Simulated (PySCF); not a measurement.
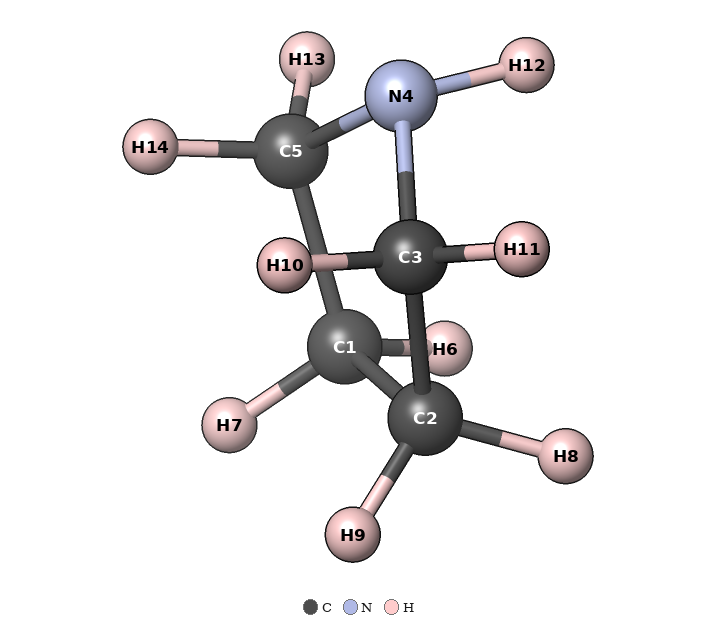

The geometry was computed by an optimisation with GFN2-xTB. No frequency run is at hand to confirm it as a minimum. Method: delta-SCF UKS SCAN, pcX-2 on the ionised atom, pcseg-1 elsewhere, spin-free X2C (PySCF 2.14.0).

Give the core-electron binding energies (to vacuum) of C1 1s, C3 1s, N4 1s.

```tsv
atom	level	binding energy (eV)
C1	1s	290.3
C3	1s	291.1
N4	1s	404.6
```

Cost: the PySCF run behind this (14 atoms in its input) took 25 s on one thread (processor not recorded).
